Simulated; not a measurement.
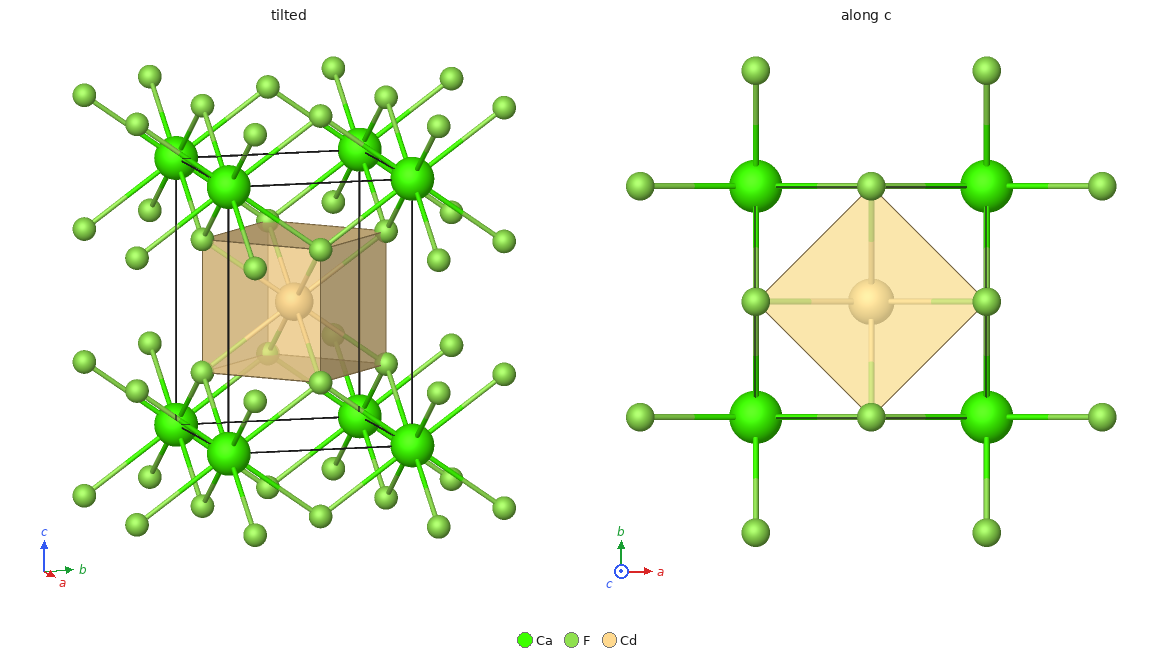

A polyhedral rendering, viewed slightly off an axis and along the c axis. Atoms at the boundary of the conventional unit cell (the box) are drawn once for each face, edge or corner they touch. Some neighbours outside the box are added.

CaCdF4, space group P4/mmm (No. 123), a = 3.829 Å, b = 3.829 Å, c = 5.415 Å, α = 90.00°, β = 90.00°, γ = 90.00°. Its origin is a structure type filled with these elements by a generator (whether the compound takes this form wasn't checked). Earlier steps of the study, as a rule a relaxation of our own, may have changed the cell and positions, so they can lie some per cent off the listed ones. It was run through an electronic-structure code as a DFT input.

This one geometry was computed with an electronic-structure code (DFT, plane waves, PAW) at five levels of theory: PBE0, PBE with spin-orbit coupling, PBE, r2SCAN and HSE06. It was relaxed beforehand with r2SCAN.

Which level gives the highest pressure at this volume, and what does that say about its equilibrium volume?

Answer. Highest: PBE with spin-orbit coupling (4.4 GPa) and PBE (4.4 GPa), which points to the largest equilibrium volume. Lowest, with the smallest volume: r2SCAN (0.0 GPa). Levels within 0.5 GPa of each other can't be told apart.

How does the band gap change with the level of theory?

Answer. PBE with spin-orbit coupling: a gap of 4.29 eV, indirect; PBE: a gap of 4.29 eV, indirect; r2SCAN: a gap of 4.98 eV, indirect; HSE06: a gap of 6.38 eV, indirect; PBE0: a gap of 7.14 eV, indirect.

Collect the results in a table.

Answer.
| level | cutoff (eV) | k-mesh of the run's cell | gap (eV) | pressure (GPa) |
| --- | --- | --- | --- | --- |
| PBE0 | 420 | 4×4×4 | 7.14 | 1.4 |
| PBE with spin-orbit coupling | 420 | 6×6×6 | 4.29 | 4.4 |
| PBE | 420 | 6×6×6 | 4.29 | 4.4 |
| r2SCAN | 500 | 6×6×6 | 4.98 | 0.0 |
| HSE06 | 420 | 4×4×4 | 6.38 | 1.6 |

Gaps are taken on the k-mesh, the band path or extra points of each run.

Run times: 5 timed runs behind this (inputs of 6 atoms) took 1.1 to 18 s of wall time each (median 5.4 s), on 4 threads of AMD EPYC 9R45 (Zen 5). Among them: PBE band structure, 1.1 s; r2SCAN single point, 1.9 s; PBE0 single point, 17 s; HSE06 single point, 18 s. Launch command: `dft run input.yaml --threads 4 --pin off --max-ram 6451MiB --backend cpu --events-out ev --progress --plain --runs-dir out`. Each time covers all that its run computed. The hosts were shared, and the program was a development build.
